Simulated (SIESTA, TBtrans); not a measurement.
# Transport through 5 layers of LiF(001) between Fe(100) leads (relaxed at zero bias, lead layers held), part 3 of 5

Aim: how much does the transmission of 5 layers of LiF(001) between Fe(100) leads (relaxed at zero bias, lead layers held) hang on the level of theory, and what does each level cost? The current runs along the third cell vector; the first and last atoms are layers of the leads.

SIESTA 5.4.2 and TBtrans 5.4.2; PBE, numerical atomic orbitals (DZP), PseudoDojo norm-conserving files converted to PSML; other levels are named step by step (the session's first sound run).

So far. Step 2 (Relaxation with the leads held): The path lists 3 of the run's 4 geometries; the energy of the last one is missing from the table. From the first geometry to the last the energy changes by -0.0714 eV. Step 3 (Bulk run of the lead): SIESTA lists orbital radii in bohr. The longest on the lead's atoms, 6.58 bohr, is 3.48 Å, so two such orbitals overlap up to 6.96 Å; the nearest atoms of layers two apart are 10.11 Å apart.

## 4. Self-consistent junction, 0 V, case PBE, DZP, periodic

This step: PBE, numerical atomic orbitals (DZP), PseudoDojo norm-conserving files converted to PSML; periodic run of the junction (SIESTA 5.4.2).

System of this step: 5 layers of LiF(001) between Fe(100) leads as built, then relaxed. The cell holds 27 atoms: 17 Fe, 5 F and 5 Li. Its edges and angles: a = 2.830 Å, b = 2.830 Å, c = 35.160 Å, α = 90.0°, β = 90.0°, γ = 90.0°. Regions: left electrode layer, 6 atoms (6 Fe); scattering region, 15 atoms (5 Fe, 5 F and 5 Li); right electrode layer, 6 atoms (6 Fe). The structure's axis is c.

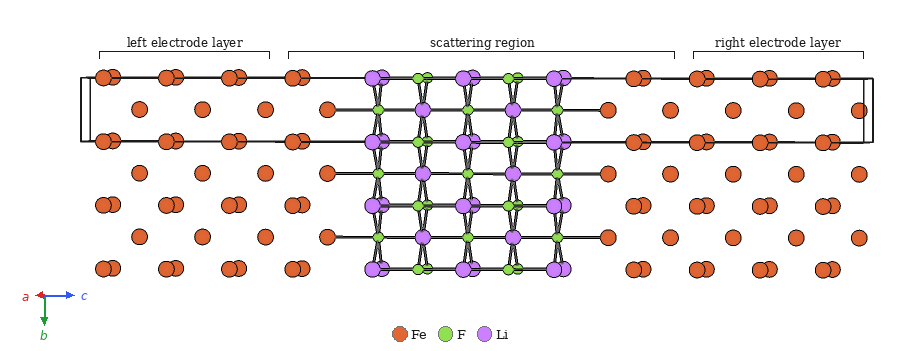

The cell of this step (iron orange, fluorine green, lithium purple). 1×3×1 cells are drawn. Some periodic images of atoms are drawn too.

The junction runs as a periodic cell, and its Hamiltonian is saved for the transmission.

DEV.fdf

```
SystemLabel DEV
NumberOfAtoms 27
NumberOfSpecies 3
%block ChemicalSpeciesLabel
  1 26 Fe
  2 9 F
  3 3 Li
%endblock ChemicalSpeciesLabel
LatticeConstant 1.0 Ang
%block LatticeVectors
  2.830000 0.000000 0.000000
  0.000000 2.830000 0.000000
  0.000000 0.000000 35.160000
%endblock LatticeVectors
AtomicCoordinatesFormat Ang
%block AtomicCoordinatesAndAtomicSpecies
  0.000000 0.000000 0.707500 1
  1.415000 1.415000 2.122500 1
  0.000000 0.000000 3.537500 1
  1.415000 1.415000 4.952500 1
  0.000000 0.000000 6.367500 1
  1.415000 1.415000 7.782500 1
  0.000000 0.000000 9.213000 1
  1.415000 1.415000 10.565920 1
  1.415000 1.415000 12.849189 2
  0.000000 0.000000 12.794621 3
  0.000000 0.000000 14.843875 2
  1.415000 1.415000 14.846830 3
  1.415000 1.415000 16.872545 2
  0.000000 0.000000 16.872330 3
  0.000000 0.000000 18.901052 2
  1.415000 1.415000 18.898127 3
  1.415000 1.415000 20.895632 2
  0.000000 0.000000 20.950319 3
  1.415000 1.415000 23.179793 1
  0.000000 0.000000 24.532409 1
  1.415000 1.415000 25.974038 1
  0.000000 0.000000 27.377500 1
  1.415000 1.415000 28.792500 1
  0.000000 0.000000 30.207500 1
  1.415000 1.415000 31.622500 1
  0.000000 0.000000 33.037500 1
  1.415000 1.415000 34.452500 1
%endblock AtomicCoordinatesAndAtomicSpecies
%block DM.InitSpin
  1 2.50
  2 2.50
  3 2.50
  4 2.50
  5 2.50
  6 2.50
  7 2.50
  8 2.50
  19 2.50
  20 2.50
  21 2.50
  22 2.50
  23 2.50
  24 2.50
  25 2.50
  26 2.50
  27 2.50
%endblock DM.InitSpin
XC.Functional GGA
XC.Authors PBE
PAO.BasisSize DZP
PAO.EnergyShift 0.01 Ry
PAO.SplitNorm 0.15
Mesh.Cutoff 300 Ry
ElectronicTemperature 300 K
Spin polarized
MaxSCFIterations 200
SCF.MustConverge true
SCF.DM.Tolerance 0.0001
SCF.H.Tolerance 0.001 eV
SCF.Mixer.Method Pulay
SCF.Mixer.Weight 0.05
SCF.Mixer.History 10
WriteMullikenPop 1
PAO.Polarization.NonPerturbative true
%block kgrid.MonkhorstPack
  10 0 0 0.0
  0 10 0 0.0
  0 0 2 0.0
%endblock kgrid.MonkhorstPack
%block TS.Elecs
  Left
  Right
%endblock TS.Elecs
%block TS.Elec.Left
  HS ELEC.TSHS
  DM-init bulk
  chemical-potential Left
  semi-inf-direction -A3
  electrode-position 1
  bulk true
  Eta 0.0001 eV
  Out-of-core false
  tbt.Out-of-core false
%endblock TS.Elec.Left
%block TS.Elec.Right
  HS ELEC.TSHS
  DM-init bulk
  chemical-potential Right
  semi-inf-direction +A3
  electrode-position end -1
  bulk true
  Eta 0.0001 eV
  Out-of-core false
  tbt.Out-of-core false
%endblock TS.Elec.Right
%block TS.ChemPots
  Left
  Right
%endblock TS.ChemPots
%block TS.ChemPot.Left
  mu V/2
  contour.eq
    begin
      C-Left
      T-Left
    end
%endblock TS.ChemPot.Left
%block TS.Contour.C-Left
  part circle
  from -110.0 eV + V/2 to -10 kT + V/2
  points 40
  method g-legendre
%endblock TS.Contour.C-Left
%block TS.Contour.T-Left
  part tail
  from prev to inf
  points 10
  method g-fermi
%endblock TS.Contour.T-Left
%block TS.ChemPot.Right
  mu -V/2
  contour.eq
    begin
      C-Right
      T-Right
    end
%endblock TS.ChemPot.Right
%block TS.Contour.C-Right
  part circle
  from -110.0 eV - V/2 to -10 kT - V/2
  points 40
  method g-legendre
%endblock TS.Contour.C-Right
%block TS.Contour.T-Right
  part tail
  from prev to inf
  points 10
  method g-fermi
%endblock TS.Contour.T-Right
TS.Elecs.Neglect.Principal true
TS.Contours.Eq.Pole 2.5 eV
%block TS.Contours.nEq
  neq
%endblock TS.Contours.nEq
%block TS.Contour.nEq.neq
  part line
  from -|V|/2 - 5 kT to |V|/2 + 5 kT
  delta 0.02 eV
  method mid-rule
%endblock TS.Contour.nEq.neq
Diag.ParallelOverK true
SaveElectrostaticPotential true
DM.UseSaveDM true
SolutionMethod diagon
TS.HS.Save true
```

Launch:

```sh
> OMP_NUM_THREADS=1 mpirun -n 4 siesta DEV.fdf > periodic.scf0.out
```

Output:

```text
[set-up: chosen lines alone; mixer, timer, moment and ruler lines and repeats of a warning are left out throughout]
                           *  WELCOME TO SIESTA  *
reinit: Reading from file DEV.fdf
reinit: System Label: DEV
Semicore shell(s) with  8 electrons included in the valence for Fe
Semicore shell(s) with  2 electrons included in the valence for Li
# WARNING: This information might be incomplete!
siesta: System type = bulk
initatomlists: Number of atoms, orbitals, and projectors:     27   418   411
redata: Spin configuration                          = collinear
redata: Mesh Cutoff                                 =   300.0000 Ry
redata: Max. number of SCF Iter                     =      200
Total number of electrons:   322.000000
siesta: k-grid: Number of k-points = 116
Attempting to read DM from file... Failed...
InitMesh: MESH = 30 x 30 x 384 = 345600
InitMesh: Mesh cutoff (required, used) =   300.000   310.579 Ry
[...]
iscf     Eharris(eV)        E_KS(eV)     FreeEng(eV)     dDmax    Ef(eV) dHmax(eV)
   scf:    1   -61714.429679   -62136.054576   -62136.103502  0.501812 -2.359301 99.054397
   scf:    2   -14382.530378   -46955.878031   -46955.912565  0.953166 -4.086018**********
   scf:    3   -45123.945217   -60149.560128   -60149.609261  0.953235 -3.037872488.880975
   scf:    4   -62314.888410   -61936.480782   -61936.523829  0.573525 -3.413963139.943082
   scf:    5   -62231.106193   -62244.746112   -62244.791090  0.411403 -3.904258 69.958810
   scf:    6   -62265.371344   -62282.628824   -62282.677886  0.107171 -3.921071 24.111536
   scf:    7   -62275.502797   -62287.008291   -62287.057071  0.125448 -4.210576 23.177524
   scf:    8   -62295.628474   -62297.451489   -62297.504573  0.108990 -4.373803 10.637304
   scf:    9   -62308.515490   -62306.192363   -62306.242955  0.076315 -5.046955 11.383262
   scf:   10   -62312.556419   -62310.457849   -62310.507542  0.049875 -5.442328  9.210406
   scf:   11   -62311.471445   -62311.097999   -62311.147662  0.015289 -5.455785  6.142779
   scf:   12   -62308.441640   -62310.094662   -62310.140681  0.035470 -5.294813  9.961589
   scf:   13   -62312.116853   -62311.641993   -62311.689927  0.021554 -5.300965  2.439962
   scf:   14   -62311.708674   -62311.696065   -62311.744573  0.007615 -5.306592  0.448321
   scf:   15   -62311.666255   -62311.691904   -62311.739850  0.005025 -5.312338  1.295881
   scf:   16   -62311.720007   -62311.706849   -62311.754682  0.001300 -5.308920  1.029472
   scf:   17   -62311.716755   -62311.712434   -62311.760338  0.001291 -5.308771  0.929365
   scf:   18   -62311.796457   -62311.755538   -62311.802903  0.006040 -5.308962  0.839955
   scf:   19   -62311.885483   -62311.818999   -62311.864829  0.015554 -5.298363  0.698342
   scf:   20   -62311.843946   -62311.831467   -62311.876942  0.004112 -5.295081  0.540199
   scf:   21   -62311.844234   -62311.837817   -62311.882824  0.002960 -5.295617  0.627970
   scf:   22   -62311.856112   -62311.848530   -62311.893086  0.003822 -5.292209  0.147802
   scf:   23   -62311.854337   -62311.851440   -62311.895438  0.002504 -5.292443  0.115344
   scf:   24   -62311.851597   -62311.851562   -62311.895473  0.000271 -5.292120  0.158734
   scf:   25   -62311.853153   -62311.852367   -62311.896065  0.000669 -5.291233  0.110672
   scf:   26   -62311.854287   -62311.853320   -62311.896624  0.000978 -5.288937  0.095877
   scf:   27   -62311.854025   -62311.853700   -62311.896907  0.000521 -5.287285  0.059316
   scf:   28   -62311.853863   -62311.853784   -62311.896954  0.000261 -5.287188  0.052919
   scf:   29   -62311.853899   -62311.853846   -62311.896998  0.000066 -5.287170  0.038792
   scf:   30   -62311.854199   -62311.854025   -62311.897099  0.000406 -5.286887  0.032234
   scf:   31   -62311.853944   -62311.853988   -62311.897082  0.000099 -5.286992  0.039324
   scf:   32   -62311.854664   -62311.854322   -62311.897232  0.000654 -5.286754  0.027579
   scf:   33   -62311.854578   -62311.854449   -62311.897282  0.000223 -5.286482  0.020789
   scf:   34   -62311.854801   -62311.854625   -62311.897348  0.000456 -5.286561  0.013750
   scf:   35   -62311.854858   -62311.854740   -62311.897376  0.000270 -5.286323  0.012642
   scf:   36   -62311.854800   -62311.854772   -62311.897393  0.000140 -5.286480  0.009328
   scf:   37   -62311.854934   -62311.854853   -62311.897418  0.000248 -5.286317  0.014704
   scf:   38   -62311.855031   -62311.854943   -62311.897433  0.000184 -5.286131  0.011243
   scf:   39   -62311.855089   -62311.855015   -62311.897448  0.000189 -5.285948  0.005640
   scf:   40   -62311.855119   -62311.855067   -62311.897462  0.000211 -5.285826  0.005365
   scf:   41   -62311.855160   -62311.855114   -62311.897470  0.000144 -5.285851  0.005088
   scf:   42   -62311.855239   -62311.855176   -62311.897481  0.000241 -5.285906  0.003357
   scf:   43   -62311.855210   -62311.855193   -62311.897484  0.000089 -5.285899  0.002718
   scf:   44   -62311.855226   -62311.855210   -62311.897486  0.000073 -5.285918  0.002672
   scf:   45   -62311.855305   -62311.855257   -62311.897491  0.000207 -5.285882  0.002930
   scf:   46   -62311.855286   -62311.855272   -62311.897493  0.000090 -5.285848  0.002766
   scf:   47   -62311.855268   -62311.855270   -62311.897494  0.000054 -5.285878  0.002218
   scf:   48   -62311.855276   -62311.855273   -62311.897494  0.000059 -5.285882  0.002012
   scf:   49   -62311.855312   -62311.855293   -62311.897496  0.000084 -5.285907  0.001573
   scf:   50   -62311.855324   -62311.855308   -62311.897497  0.000062 -5.285878  0.000891
SCF Convergence by DM+H criterion
max |DM_out - DM_in|         :     0.0000619663
max |H_out - H_in|      (eV) :     0.0008908808
SCF cycle converged after 50 iterations
[...]
siesta: E_KS(eV) =           -62311.8553
[...]
Max    0.245545    constrained
[...]
siesta: Final energy (eV):
siesta:  Band Struct. =  -11264.893536
siesta:       Kinetic =   29609.101515
siesta:       Hartree =   99761.760314
siesta:         Edftu =       0.000000
siesta:       Eso     =       0.000000
siesta:    Ext. field =       0.000000
siesta:         Exch. =   -8724.917134
siesta:         Corr. =    -500.074838
siesta:     Bulk bias =       0.000000
siesta:   Exch.-corr. =   -9224.991973
siesta:  Ion-electron = -230979.857587
siesta:       Ion-ion =   48522.132421
siesta:       Ekinion =       0.000000
siesta: D3 dispersion =       0.000000
siesta:         Total =  -62311.855308
siesta:         Fermi =      -5.285878
siesta: Atomic forces (eV/Ang):
siesta:      1   -0.000000    0.000000   -0.069138
siesta:      2    0.000000    0.000000    0.043541
siesta:      3   -0.000000   -0.000000   -0.046069
siesta:      4    0.000000   -0.000000    0.019393
siesta:      5   -0.000000   -0.000000   -0.196175
siesta:      6   -0.000000   -0.000000   -0.245545
siesta:      7   -0.000000   -0.000000    0.122870
siesta:      8   -0.000000   -0.000000   -0.057050
siesta:      9   -0.000000    0.000000   -0.018059
siesta:     10    0.000000   -0.000000    0.001882
siesta:     11   -0.000000   -0.000000    0.010475
siesta:     12    0.000000   -0.000000    0.064274
siesta:     13    0.000000    0.000000   -0.005173
siesta:     14    0.000000    0.000000    0.001630
siesta:     15   -0.000000   -0.000000   -0.013318
siesta:     16   -0.000000    0.000000   -0.065207
siesta:     17    0.000000    0.000000    0.004861
siesta:     18    0.000000    0.000000   -0.004092
siesta:     19    0.000000    0.000000    0.086529
siesta:     20   -0.000000   -0.000000   -0.113681
siesta:     21   -0.000000    0.000000    0.077182
siesta:     22    0.000000    0.000000    0.238870
siesta:     23   -0.000000   -0.000000    0.037241
siesta:     24    0.000000    0.000000    0.038550
siesta:     25   -0.000000    0.000000    0.010370
siesta:     26    0.000000    0.000000    0.006290
siesta:     27   -0.000000   -0.000000    0.023384
siesta: ----------------------------------------
siesta:    Tot   -0.000000   -0.000000   -0.046164
[...]
WARNING: BASIS_ENTHALPY and BASIS_HARRIS_ENTHALPY files are deprecated. They will be removed in future releases.
[...]
Mulliken Atomic Populations:
Atom #   charge [q] valence [e]      Sz [e]  Species
     1    -0.000220   16.000220    2.220325  Fe
     2    -0.000626   16.000626    2.227366  Fe
     3    -0.001269   16.001269    2.246546  Fe
     4    -0.000008   16.000008    2.256634  Fe
     5    -0.003722   16.003722    2.295544  Fe
     6     0.021982   15.978018    2.442514  Fe
     7    -0.185893   16.185893    2.364592  Fe
     8     0.338696   15.661304    3.074468  Fe
     9    -0.340549    7.340549    0.024327  F
    10     0.156065    2.843935   -0.046769  Li
    11    -0.397351    7.397351    0.000397  F
    12     0.419185    2.580815    0.005567  Li
    13    -0.399437    7.399437    0.000001  F
    14     0.387162    2.612838    0.002216  Li
    15    -0.397274    7.397274    0.000401  F
    16     0.419116    2.580884    0.005610  Li
    17    -0.340738    7.340738    0.024455  F
    18     0.156598    2.843402   -0.046349  Li
    19     0.338003   15.661997    3.074378  Fe
    20    -0.184647   16.184647    2.370528  Fe
    21     0.022967   15.977033    2.440248  Fe
    22    -0.007427   16.007427    2.280201  Fe
    23     0.001953   15.998047    2.258755  Fe
    24    -0.001777   16.001777    2.246893  Fe
    25    -0.000064   16.000064    2.228341  Fe
    26    -0.000401   16.000401    2.220472  Fe
    27    -0.000324   16.000324    2.195204  Fe
-------------------------------------------
 Total    -0.000000               40.412866
[...]
Job completed
Job completed
```

It took 12 min on 4 MPI ranks of Arm Neoverse V2, shared host; peak memory 1.2 GiB.

Numbers from this step:

```
free energy  : -62311.8975 eV
Fermi energy : -5.286 eV
orbitals     : 418
```

Mulliken moment by element, in μB:

| element | atoms | mean | spread (r.m.s.) | least | largest |
| --- | --- | --- | --- | --- | --- |
| Fe | 17 | 2.38 | 0.26 | 2.19 | 3.08 |
| F | 5 | 0.01 | 0.01 | 0.00 | 0.03 |
| Li | 5 | -0.02 | 0.02 | -0.05 | 0.01 |

The atoms farthest from the mean of their element:

| atom | x, y, z (Å) | Mulliken moment (μB) |
| --- | --- | --- |
| Fe8 | 1.42, 1.42, 10.57 | 3.08 |
| Fe19 | 1.41, 1.42, 23.18 | 3.07 |
| Fe27 | 1.42, 1.42, 34.45 | 2.19 |
| Fe1 | 0.00, 0.00, 0.71 | 2.22 |
| Fe26 | 0.00, 0.00, 33.04 | 2.22 |
| Fe2 | 1.42, 1.42, 2.12 | 2.23 |
| Fe25 | 1.42, 1.42, 31.62 | 2.23 |
| Fe3 | 0.00, 0.00, 3.54 | 2.25 |

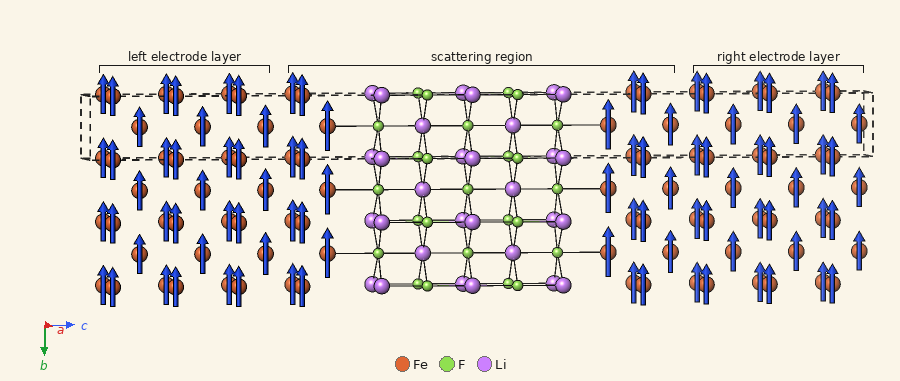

Mulliken moment as arrows, the longest 3.08 μB. Up and down stand for the sign. Arrows give size and sign along the axis of quantisation, drawn up and down the page. 1×3×1 cells are drawn. Some periodic images of atoms are drawn too.

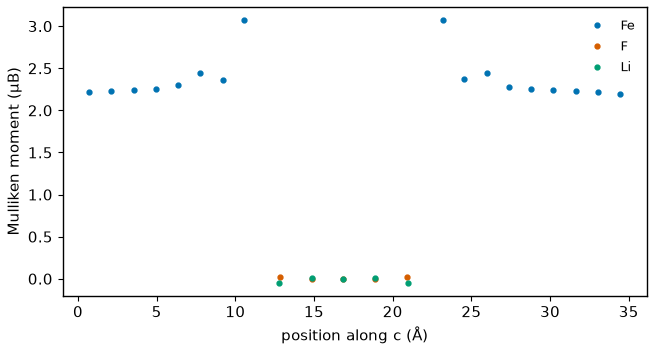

Mulliken moment along the cell.

The potential energy less E_F, planar mean oscillates, so the rows of the table below give means over windows of 2 Å about each position, cut where the curve ends. Its first 14 maxima inside the range that stand out by 2 % of the span (Å: eV): 1.4: -5.98, 2.8: -5.90, 4.2: -5.94, 5.6: -6.14, 7.1: -5.95, 8.4: -6.05, 9.9: -7.19, 11.8: 0.219, 13.8: 0.396, 15.8: 0.403, 17.9: 0.400, 20.0: 0.370, 22.0: 0.212, 23.9: -7.27. Its first 14 minima: 0.7: -22.6, 2.1: -22.6, 3.5: -22.2, 4.9: -22.6, 6.4: -22.4, 7.8: -22.7, 9.2: -22.8, 10.5: -22.9, 12.8: -13.8, 14.9: -13.1, 16.8: -13.6, 18.9: -13.5, 20.9: -13.7, 23.3: -22.4.

Electrostatic, planar mean. Potential energy less E_F, planar mean against z; means over each step:

| z (Å) | potential energy less E_F, planar mean (eV) |
| --- | --- |
| 0 | -15.0 |
| 2 | -11.9 |
| 4 | -14.1 |
| 6 | -13.4 |
| 8 | -12.4 |
| 10 | -15.6 |
| 12 | -4.52 |
| 14 | -4.75 |
| 16 | -4.61 |
| 18 | -4.60 |
| 20 | -4.76 |
| 22 | -4.66 |
| 24 | -15.5 |
| 26 | -11.7 |
| 28 | -15.0 |
| 30 | -12.3 |
| 32 | -13.5 |
| 34 | -14.1 |

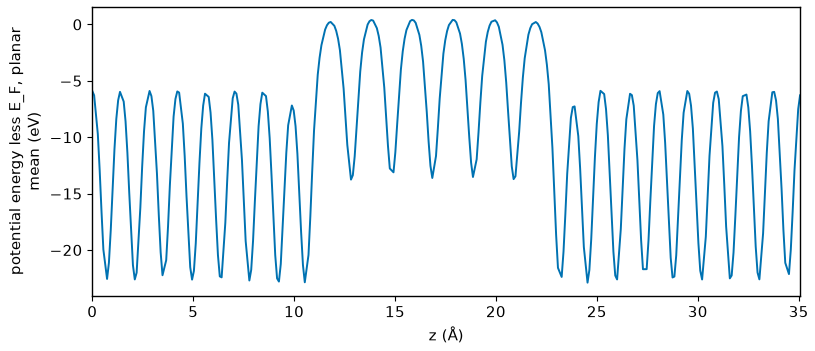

Potential energy less E_F, planar mean against z.

This run is periodic; the leads' self-energies come in only at the next step.

(Continued in part 4 of 5.)

[Logs are printed without paths, hosts, clocks, repeated set-up lines and the standing remarks that a program may print on its own settings, such as how far it seeks lower states.]

[Hosts, paths, dates, database ids (printed as entryN), source tags and the programs' standing remarks are cut or masked in the printed files.]

[The hand estimate by Mott's formula is printed only where it lies within 25 % of the full integral.]
